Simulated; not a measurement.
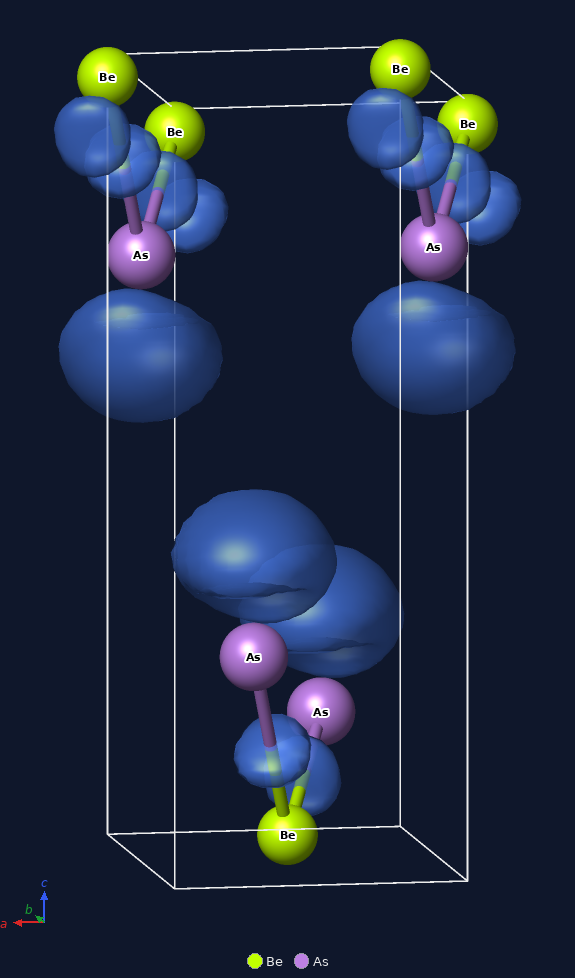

*BeAs. Isosurface of the electron localisation function at 0.75 (blue), seen at an oblique angle. Only the valence region is drawn (cores and ρ < 0.01 e/Å³ removed). Sticks mark near contacts.*

Space group Pmmn; a structure generated by program, which may or may not match a known phase.

Method: DFT PBE, scalar-relativistic, plane waves, PAW.

Core electrons are frozen (PAW), and the valence fields are smoothed inside the atomic spheres.

Question: What do the ELF domains correspond to?

Answer: The surface consists of four regions between bonded As–Be atoms and two lobes on As, pointing away from the bonds (lone pairs), counted in one cell of 4 atoms. Any copies at cell faces, edges or corners count once.

Values along some short contacts:
Be–As (2.32 Å): the ELF peaks at about 0.80 between the atoms. Be–As (2.38 Å): the ELF peaks at about 0.65 in the valence shell of As, 1.3 Å from its nucleus, and is about 0.60 at the midpoint.

The PBE single point behind this (4 atoms in its input) took 1.7 min (wall time) on one thread of Arm Neoverse V2, with a peak memory of 0.86 GiB. Command: `dft run input.yaml --threads 1 --pin off --max-ram 3072MiB --backend cpu --events-out ev --progress --plain --runs-dir out`. The host was shared, and the program was a development build.
